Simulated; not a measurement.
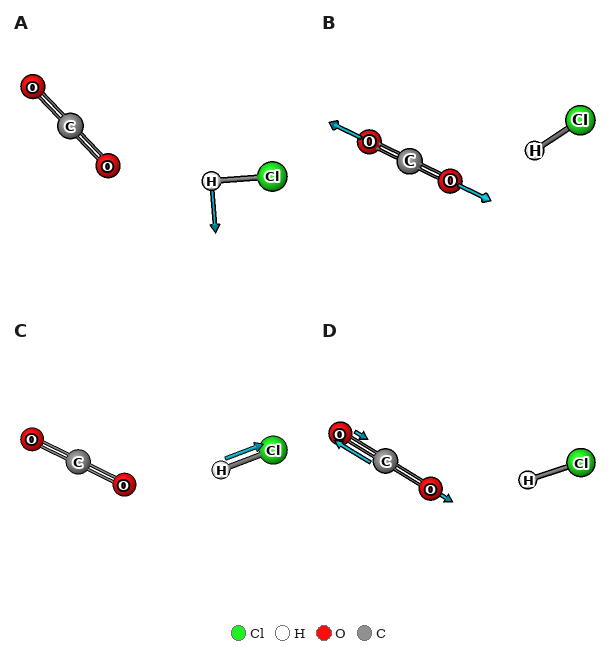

4 normal modes of one molecule or complex, as arrows. Harmonic vibrations computed with RKS PBE0-D4/def2-TZVP at a stationary point of the same level.

Match the panels to the wavenumbers 213 cm⁻¹, 1396 cm⁻¹, 2457 cm⁻¹, 2967 cm⁻¹.

Answer. A: 213 cm⁻¹
B: 1396 cm⁻¹, in-phase stretching of 2 C–O bonds
C: 2967 cm⁻¹, Cl–H stretching
D: 2457 cm⁻¹, out-of-phase stretching of 2 C–O bonds

The PBE0-D4/def2-TZVP vibrational analysis behind this (5 atoms in its input) took 35 s (wall time) on 2 threads of Arm Neoverse V1. The host was shared, and the program was a development build.
